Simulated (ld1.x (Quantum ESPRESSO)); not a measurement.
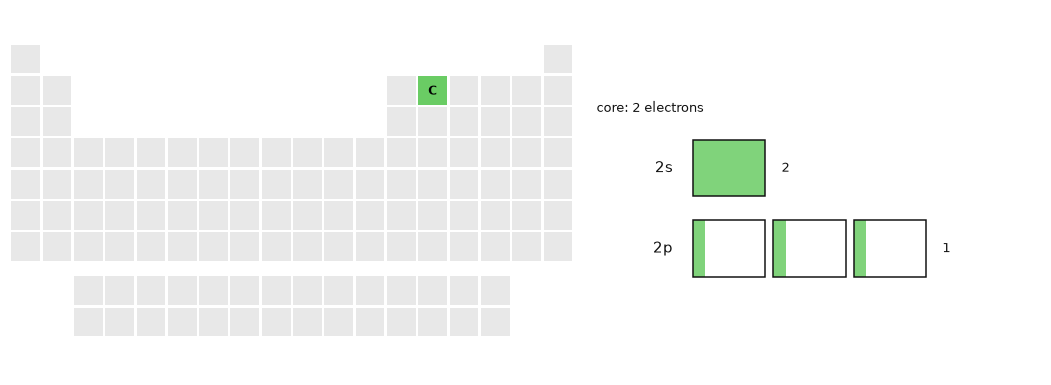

Fig. 1: Left, the place of carbon in the periodic table; right, the valence shells of the reference configuration: a box for each of the 2l + 1 orbitals, shaded by the share of the shell that is filled, with the electron count at the right. The shells are those of the unaltered input.

# Run report: C, pseudopotential generation

Carbon (C, Z = 6), core [He], reference valence 2s2 2p1 (an ion of charge +1), valence charge 4. (This line and the method describe the unaltered input from which the odd one was made.) Level asked for: TM semilocal potential, LDA (PZ), scalar-relativistic, made with ld1.x (Quantum ESPRESSO) 7.5.

**Input**
```
 &input
   title='C', zed=6., rel=1, dft='PZ', iswitch=3,
   config='[He] 2s2 2p1 3d-2',
   nld=3, rlderiv=3.00, eminld=-4.0, emaxld=5.0, deld=0.02
 /
 &inputp
   pseudotype=1, tm=.true., lloc=1,
   nlcc=.false.,
   file_pseudopw='C.pp', file_wfcaegen='ae.wfc', file_wfcncgen='nc.wfc'
 /
3
2S  1  0   2.00   0.00  1.30  1.30  0.0
3D  3  2  -2.00   0.45  2.10  2.10  0.0
2P  2  2   1.00   0.00  2.75  2.75  0.0
 &test
   configts(1)='2s2 2p1'
 /
```

Launched with:
```bash
ld1.x < C.in > C.out
```

**Log**
```
     Program LD1 v.7.5

 %%%%%%%%%%%%%%%%%%%%%%%%%%%%%%%%%%%%%%%%%%%%%%%%%%%%%%%%%%%%%%%%%%%%%%%%%%%%%%
     Error in routine read_psconfig (3):
     ps-label wrong?
 %%%%%%%%%%%%%%%%%%%%%%%%%%%%%%%%%%%%%%%%%%%%%%%%%%%%%%%%%%%%%%%%%%%%%%%%%%%%%%

     stopping ...
```

**What the run reported**

| quantity | value |
| --- | --- |
| outcome | refused by the program |
| hardware | 1 CPU thread, shared host |

**Diagnosis**

This input holds a deliberate fault: angular momentum of 2P typed wrongly. The generator stopped with the message “read_psconfig: ps-label wrong?”.

The calculation behind this lasted 0.52 s of wall time on one thread (processor not recorded).
